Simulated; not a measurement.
# Gap series from Al(111) / 3.5 Å vacuum / Al(111), part 2 of 2

The current across several gaps between the same faces, first Al(111) / 3.5 Å vacuum / Al(111).

unnamed code; plane-wave DFT, r2SCAN, PAW files; density and current solved under bias between two reservoirs (Landauer), atoms on ideal sites.

So far, voltage drop at 0.25 V (V): step 2 (gap of 3.5 Å) 0.127.

## (3) The sweep at 4.5 Å, gap 4.5 A, plane to plane

The electrodes are moved to 4.5 Å; the physical settings stay.

The cell differs from the one that the last finished run ended in (c 64.242 → 65.242 Å).

File input.yaml:

```yaml
crystal:
  lattice:
    - [2.862347037, 0.0, 0.0]
    - [-1.4311735185, 2.4788652485, 0.0]
    - [0.0, 0.0, 65.2419313834]
  atoms:
    - { symbol: Al, position: [0.0, 0.0, 0.107292961] }
    - { symbol: Al, position: [0.3333333333, 0.6666666667, 0.1431149626] }
    - { symbol: Al, position: [0.6666666667, 0.3333333333, 0.1789369642] }
    - { symbol: Al, position: [0.0, 0.0, 0.2147589658] }
    - { symbol: Al, position: [0.3333333333, 0.6666666667, 0.2505809673] }
    - { symbol: Al, position: [0.6666666667, 0.3333333333, 0.2864029689] }
    - { symbol: Al, position: [0.0, 0.0, 0.3222249705] }
    - { symbol: Al, position: [0.3333333333, 0.6666666667, 0.3580469721] }
    - { symbol: Al, position: [0.6666666667, 0.3333333333, 0.3938689737] }
    - { symbol: Al, position: [0.0, 0.0, 0.4296909752] }
    - { symbol: Al, position: [0.3333333333, 0.6666666667, 0.4655129768] }
    - { symbol: Al, position: [0.0, 0.0, 0.5344870232] }
    - { symbol: Al, position: [0.3333333333, 0.6666666667, 0.5703090248] }
    - { symbol: Al, position: [0.6666666667, 0.3333333333, 0.6061310263] }
    - { symbol: Al, position: [0.0, 0.0, 0.6419530279] }
    - { symbol: Al, position: [0.3333333333, 0.6666666667, 0.6777750295] }
    - { symbol: Al, position: [0.6666666667, 0.3333333333, 0.7135970311] }
    - { symbol: Al, position: [0.0, 0.0, 0.7494190327] }
    - { symbol: Al, position: [0.3333333333, 0.6666666667, 0.7852410342] }
    - { symbol: Al, position: [0.6666666667, 0.3333333333, 0.8210630358] }
    - { symbol: Al, position: [0.0, 0.0, 0.8568850374] }
    - { symbol: Al, position: [0.3333333333, 0.6666666667, 0.892707039] }
kpoints:
  mp_grid: { grid: [8, 8, 1] }
hamiltonian:
  xc: r2scan
scf:
  occupations: { method: fermi_dirac, width: 0.1 }
  max_iter: 80
output:
  current_voltage:
    leads: [[4, 5], [15, 16]]
    bias: [0.25, 0.5, 1.0]
    kmesh: [18, 18]
    de: 0.036
    electrode_ends: [10, 11]
  write_potential: true
  write_density: true
  volumetric_format: npy
```

Command:

```sh
$ dft run input.yaml --threads 8 --pin off --max-ram 14336MiB --backend cpu --events-out ev --progress --plain --runs-dir out
```

Numbers of over 12 decimals in the logs are rounded to 6 here.

The log of the run:

```text
[...]
Crystal: 22 atoms, lattice volume = 462.916 Å³
Basis set: ecut = 500 eV, 11661 PW (Γ), exchange–correlation on 96×96×1920 points (64 copies of the dense FFT grid, shifted against one another)
Bands: 55, of which v1, the nominal top of the filled ones, is band 33 counted from 1 (32 counted from 0)
Symmetry: 12 space group operations
[...]
k-points: 10 of 64
[...]
--- Current–voltage curve ---
[...]
electrodes : end at 30.37 and 34.87 Å
  density    : 91 bands, filled at a thermal energy of 1.000e-1 eV; current at 300 K
[...]
+0.5     5.8780e-6           5.6222e-6            5.8785e-6      4.0895e-10     +0.439           9.03e-3           20.9   8
        +1     1.2250e-5           1.2151e-5            1.2251e-5      2.1318e-10     +0.891           1.83e-2           19.6   8
  At 0 V the conductance is 1.1633e-5 S, 1.6396e14 S/m².
[key lines of the parts left out:]
SCF converged after 7 iterations
Free energy (F): -11887.341705 eV
Fermi energy:    5.347773 eV
```

The job ended after 2.4 min (8 threads of Arm Neoverse V2, shared host; peak memory 4.4 GiB; 16 min of CPU time).

Numbers from this step:

```yaml
free_energy: -11887.3417 eV
energy_at_zero_smearing: -11887.1977 eV
fermi_energy: 5.348 eV
conductance_at_0_v: 1.64e14 S/m²
conductance_at_0_v_per_cell: 0.1501 G₀
current_at_0p25_v: 2.86e-6 A
voltage_drop_at_0p25_v: 0.2176 V
current_at_0p5_v: 5.88e-6 A
voltage_drop_at_0p5_v: 0.4387 V
current_at_1_v: 1.23e-5 A
voltage_drop_at_1_v: 0.8906 V
i_v_at_the_lowest_positive_bias_per_cell: 0.1477 G₀
```

Cell area 7.095 Å². The current through one cell, I by bias:

```
bias (V)  current through one cell, I (μA)
   0.000                                 0
   0.250                              2.86
   0.500                              5.88
   1.000                              12.3
```

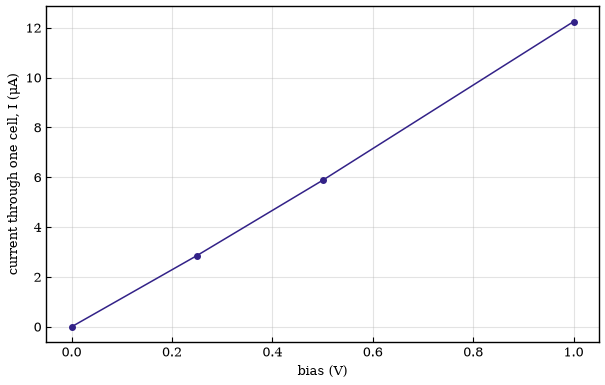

Current through one cell, I against bias.

I/V at 0.25 V is 0.1477 G0 per cell, against 0.5747 at 3.5 Å.

## (4) The sweep at 5.5 Å, gap 5.5 A, plane to plane

The gap changes to 5.5 Å.

The cell differs from the one that the last finished run ended in (c 65.242 → 66.242 Å).

File input.yaml:

```yaml
crystal:
  lattice:
    - [2.862347037, 0.0, 0.0]
    - [-1.4311735185, 2.4788652485, 0.0]
    - [0.0, 0.0, 66.2419313834]
  atoms:
    - { symbol: Al, position: [0.0, 0.0, 0.1056732473] }
    - { symbol: Al, position: [0.3333333333, 0.6666666667, 0.1409544736] }
    - { symbol: Al, position: [0.6666666667, 0.3333333333, 0.1762356999] }
    - { symbol: Al, position: [0.0, 0.0, 0.2115169261] }
    - { symbol: Al, position: [0.3333333333, 0.6666666667, 0.2467981524] }
    - { symbol: Al, position: [0.6666666667, 0.3333333333, 0.2820793787] }
    - { symbol: Al, position: [0.0, 0.0, 0.3173606049] }
    - { symbol: Al, position: [0.3333333333, 0.6666666667, 0.3526418312] }
    - { symbol: Al, position: [0.6666666667, 0.3333333333, 0.3879230574] }
    - { symbol: Al, position: [0.0, 0.0, 0.4232042837] }
    - { symbol: Al, position: [0.3333333333, 0.6666666667, 0.45848551] }
    - { symbol: Al, position: [0.0, 0.0, 0.54151449] }
    - { symbol: Al, position: [0.3333333333, 0.6666666667, 0.5767957163] }
    - { symbol: Al, position: [0.6666666667, 0.3333333333, 0.6120769426] }
    - { symbol: Al, position: [0.0, 0.0, 0.6473581688] }
    - { symbol: Al, position: [0.3333333333, 0.6666666667, 0.6826393951] }
    - { symbol: Al, position: [0.6666666667, 0.3333333333, 0.7179206213] }
    - { symbol: Al, position: [0.0, 0.0, 0.7532018476] }
    - { symbol: Al, position: [0.3333333333, 0.6666666667, 0.7884830739] }
    - { symbol: Al, position: [0.6666666667, 0.3333333333, 0.8237643001] }
    - { symbol: Al, position: [0.0, 0.0, 0.8590455264] }
    - { symbol: Al, position: [0.3333333333, 0.6666666667, 0.8943267527] }
kpoints:
  mp_grid: { grid: [8, 8, 1] }
hamiltonian:
  xc: r2scan
scf:
  occupations: { method: fermi_dirac, width: 0.1 }
  max_iter: 80
output:
  current_voltage:
    leads: [[4, 5], [15, 16]]
    bias: [0.25, 0.5, 1.0]
    kmesh: [18, 18]
    de: 0.036
    electrode_ends: [10, 11]
  write_potential: true
  write_density: true
  volumetric_format: npy
```

The log of the run:

```text
[...]
Crystal: 22 atoms, lattice volume = 470.011 Å³
Basis set: ecut = 500 eV, 11821 PW (Γ), exchange–correlation on 96×96×1944 points (64 copies of the dense FFT grid, shifted against one another)
Bands: 55, of which v1, the nominal top of the filled ones, is band 33 counted from 1 (32 counted from 0)
Symmetry: 12 space group operations
[...]
k-points: 10 of 64
[...]
k-point 2: bands = [... 29 lower, 6.2098, 7.0292, 7.1130, 7.5252, 7.5914, 7.9254, 7.9320, 8.0394, ... 18 higher]
  k-point 9: bands = [... 29 lower, 3.8574, 4.0031, 4.0048, 4.0924, 4.0947, 4.3016, 4.3017, 4.5615, ... 18 higher]
--- Current–voltage curve ---
[...]
electrodes : end at 30.37 and 35.87 Å
  density    : 91 bands, filled at a thermal energy of 1.000e-1 eV; current at 300 K
[...]
At 0 V the conductance is 2.6872e-6 S, 3.7873e13 S/m².
[key lines of the parts left out:]
SCF converged after 7 iterations
Free energy (F): -11887.278973 eV
Fermi energy:    5.204627 eV
```

Elapsed: 2.5 min, on 8 threads; peak memory 4.5 GiB; 17 min of CPU time.

Numbers from this step:

```
free energy                               : -11887.2790 eV
energy at zero smearing                   : -11887.1329 eV
Fermi energy                              : 5.205 eV
conductance at 0 V                        : 3.79e13 S/m²
conductance at 0 V per cell               : 0.03468 G₀
current at 0.25 V                         : 5.59e-7 A
voltage drop at 0.25 V                    : 0.2441 V
current at 0.5 V                          : 1.17e-6 A
voltage drop at 0.5 V                     : 0.4886 V
current at 1 V                            : 2.40e-6 A
voltage drop at 1 V                       : 0.9792 V
I/V at the lowest positive bias, per cell : 0.02886 G₀
```

Cell area 7.095 Å². The current through one cell, I by bias:

```
bias (V)  current through one cell, I (μA)
   0.000                                 0
   0.250                             0.559
   0.500                              1.17
   1.000                              2.40
```

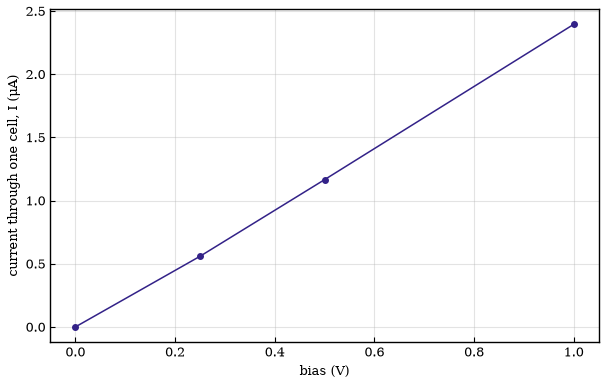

Current through one cell, I against bias.

I/V at 0.25 V is 0.02886 G0 per cell, against 0.1477 at 4.5 Å.

## (5) Gap of 6.5 Å, plane to plane

The gap changes to 6.5 Å.

The cell differs from the one that the last finished run ended in (c 66.242 → 67.242 Å).

File input.yaml:

```yaml
crystal:
  lattice:
    - [2.862347037, 0.0, 0.0]
    - [-1.4311735185, 2.4788652485, 0.0]
    - [0.0, 0.0, 67.2419313834]
  atoms:
    - { symbol: Al, position: [0.0, 0.0, 0.1041017094] }
    - { symbol: Al, position: [0.3333333333, 0.6666666667, 0.1388582448] }
    - { symbol: Al, position: [0.6666666667, 0.3333333333, 0.1736147802] }
    - { symbol: Al, position: [0.0, 0.0, 0.2083713156] }
    - { symbol: Al, position: [0.3333333333, 0.6666666667, 0.243127851] }
    - { symbol: Al, position: [0.6666666667, 0.3333333333, 0.2778843864] }
    - { symbol: Al, position: [0.0, 0.0, 0.3126409219] }
    - { symbol: Al, position: [0.3333333333, 0.6666666667, 0.3473974573] }
    - { symbol: Al, position: [0.6666666667, 0.3333333333, 0.3821539927] }
    - { symbol: Al, position: [0.0, 0.0, 0.4169105281] }
    - { symbol: Al, position: [0.3333333333, 0.6666666667, 0.4516670635] }
    - { symbol: Al, position: [0.0, 0.0, 0.5483329365] }
    - { symbol: Al, position: [0.3333333333, 0.6666666667, 0.5830894719] }
    - { symbol: Al, position: [0.6666666667, 0.3333333333, 0.6178460073] }
    - { symbol: Al, position: [0.0, 0.0, 0.6526025427] }
    - { symbol: Al, position: [0.3333333333, 0.6666666667, 0.6873590781] }
    - { symbol: Al, position: [0.6666666667, 0.3333333333, 0.7221156136] }
    - { symbol: Al, position: [0.0, 0.0, 0.756872149] }
    - { symbol: Al, position: [0.3333333333, 0.6666666667, 0.7916286844] }
    - { symbol: Al, position: [0.6666666667, 0.3333333333, 0.8263852198] }
    - { symbol: Al, position: [0.0, 0.0, 0.8611417552] }
    - { symbol: Al, position: [0.3333333333, 0.6666666667, 0.8958982906] }
kpoints:
  mp_grid: { grid: [8, 8, 1] }
hamiltonian:
  xc: r2scan
scf:
  occupations: { method: fermi_dirac, width: 0.1 }
  max_iter: 80
output:
  current_voltage:
    leads: [[4, 5], [15, 16]]
    bias: [0.25, 0.5, 1.0]
    kmesh: [18, 18]
    de: 0.036
    electrode_ends: [10, 11]
  write_potential: true
  write_density: true
  volumetric_format: npy
```

The log of the run:

```text
[...]
Crystal: 22 atoms, lattice volume = 477.107 Å³
Basis set: ecut = 500 eV, 12017 PW (Γ), exchange–correlation on 96×96×2000 points (64 copies of the dense FFT grid, shifted against one another)
Bands: 55, of which v1, the nominal top of the filled ones, is band 33 counted from 1 (32 counted from 0)
Symmetry: 12 space group operations
[...]
k-points: 10 of 64
[...]
k-point 2: bands = [... 29 lower, 6.0420, 6.9148, 6.9552, 7.4030, 7.4380, 7.7906, 7.7942, 7.9203, ... 18 higher]
  k-point 9: bands = [... 29 lower, 3.7205, 3.8669, 3.8672, 3.9565, 3.9569, 4.1648, 4.1649, 4.4252, ... 18 higher]
--- Current–voltage curve ---
[...]
electrodes : end at 30.37 and 36.87 Å
  density    : 91 bands, filled at a thermal energy of 1.000e-1 eV; current at 300 K
[...]
At 0 V the conductance is 6.8984e-7 S, 9.7223e12 S/m².
[key lines of the parts left out:]
SCF converged after 7 iterations
Free energy (F): -11887.260521 eV
Fermi energy:    5.067808 eV
```

Run time: 2.6 min. Hardware: 8 threads; peak memory 4.6 GiB.

This step gave:

| Property | Result |
| --- | --- |
| free energy | -11887.2605 eV |
| energy at zero smearing | -11887.1139 eV |
| Fermi energy | 5.068 eV |
| conductance at 0 V | 9.72e12 S/m² |
| conductance at 0 V per cell | 0.008903 G₀ |
| current at 0.25 V | 8.52e-8 A |
| voltage drop at 0.25 V | 0.2481 V |
| current at 0.5 V | 1.75e-7 A |
| voltage drop at 0.5 V | 0.4962 V |
| current at 1 V | 3.63e-7 A |
| voltage drop at 1 V | 0.9928 V |
| I/V at the lowest positive bias, per cell | 0.004399 G₀ |

Cell area 7.095 Å². The current through one cell, I by bias:

```
bias (V)  current through one cell, I (nA)
   0.000                                 0
   0.250                              85.2
   0.500                               175
   1.000                               363
```

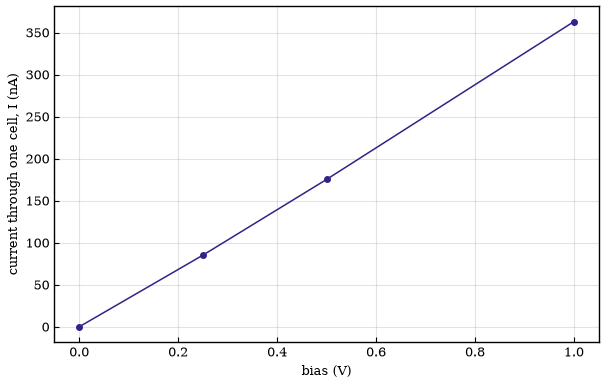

Current through one cell, I, plotted against bias.

I/V at 0.25 V is 0.004399 G0 per cell, against 0.02886 at 5.5 Å. The conductance at 0 V is 2.0 times that: the program adds narrow levels between its energy steps, which lift the value at 0 V over the thermal mean of the listed points, 0.0054, and weigh less under bias.

By hand for the two widest gaps: β = ln(0.0289/0.00440) / (6.5 − 5.5) Å = 1.88 Å⁻¹, and ħ²β²/8m = 0.9525 eV Å² × β² = 3.37 eV.

## (6) Cost and result by level

Times are for 8 threads of Arm Neoverse V2, shared host. Results by setting:

```
no.  gap (A, plane to plane)  I/V at the lowest positive bias, per cell (G₀)  current at 0.25 V (A)  current at 0.5 V (A)     time  memory (GiB)
  1                      3.5                                          0.5747                1.11e-5               2.20e-5  2.3 min           4.5
  2                      4.5                                          0.1477                2.86e-6               5.88e-6  2.4 min           4.4
  3                      5.5                                         0.02886                5.59e-7               1.17e-6  2.5 min           4.5
  4                      6.5                                        0.004399                8.52e-8               1.75e-7  2.6 min           4.6
```

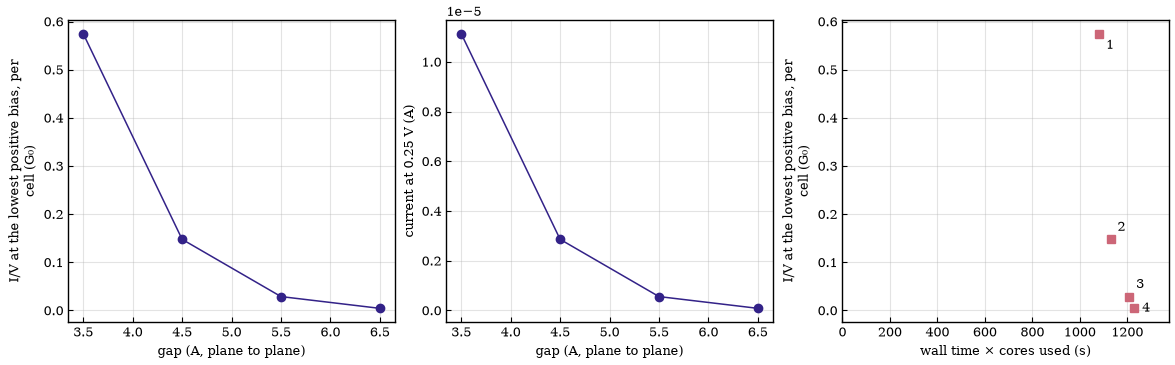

The series as plots; the last panel sets the first result against cost, with the runs numbered as in the table.

The runs together. Table of transmission per spin at 0 V, zone mean by energy, zero at the Fermi level:

```
energy (eV)    3.5    4.5     5.5      6.5
     -0.288  0.596  0.142  0.0253  0.00339
     -0.252  0.606  0.176  0.0248  0.00346
     -0.216  0.593  0.142  0.0251  0.00357
     -0.180  0.572  0.141  0.0256  0.00368
     -0.144  0.562  0.140  0.0260  0.00380
     -0.108  0.554  0.140  0.0265  0.00393
     -0.072  0.576  0.141  0.0270  0.00405
     -0.036  0.586  0.147  0.0279  0.00422
      0.000  0.590  0.148  0.0398  0.00720
      0.036  0.590  0.153  0.0328  0.00459
      0.072  0.584  0.176  0.0300  0.00469
      0.108  0.593  0.154  0.0320  0.00520
      0.144  0.575  0.155  0.0384  0.00506
      0.180  0.601  0.158  0.0323  0.00521
      0.216  0.593  0.161  0.0331  0.00540
      0.252  0.595  0.164  0.0339  0.00560
      0.288  0.601  0.167  0.0485  0.00585
```

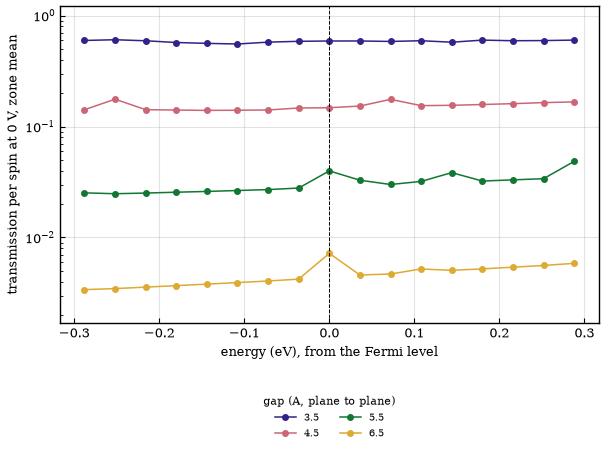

Transmission per spin at 0 V, zone mean against energy.

## (7) What came out

```json
{
 "I/V at 0.25 V, gap 3.5 Å": "0.5747 G0 per cell",
 "I/V at 0.25 V, gap 4.5 Å": "0.1477 G0 per cell",
 "I/V at 0.25 V, gap 5.5 Å": "0.02886 G0 per cell",
 "I/V at 0.25 V, gap 6.5 Å": "0.004399 G0 per cell",
 "decay constant β over all gaps": "1.63 Å⁻¹",
 "decay constant β between the two widest gaps": "1.88 Å⁻¹",
 "apparent barrier ħ²β²/8m from the widest gaps": "3.37 eV"
}
```

**Reading.** Between the two widest gaps the current (at 0.25 V) falls by a factor of 6.6 per ångström (β = 1.9 Å⁻¹), an apparent barrier of 3.4 eV. The gaps are counted from plane to plane of nuclei. Over all gaps β is 1.6 Å⁻¹, lower, since the current saturates towards contact (0.57 G0 per cell at 3.5 Å). An apparent barrier under the work function is expected while the two surface potentials overlap. The conductance at 0 V is 2.0 times I/V at 6.5 Å. At 6.5 Å the program adds narrow levels between its energy steps, which lift the value at 0 V over the thermal mean of the listed points, 0.0054, and weigh less under bias. The decay is taken from the current. At 1 V the share of the bias that falls between the cuts in the two leads rises from 55 % at 3.5 Å to 99.3 % at 6.5 Å. On every other k-point the current at 4.5 Å differs by up to 6.5 % (at 0.25 V), a sign, though no proof, that the mesh serves.

[Logs are printed without paths, hosts, clocks, repeated set-up lines and the standing remarks that a program may print on its own settings, such as how far it seeks lower states.]

[Hosts, paths, dates, database ids (printed as entryN), source tags and the programs' standing remarks are cut or masked in the printed files.]
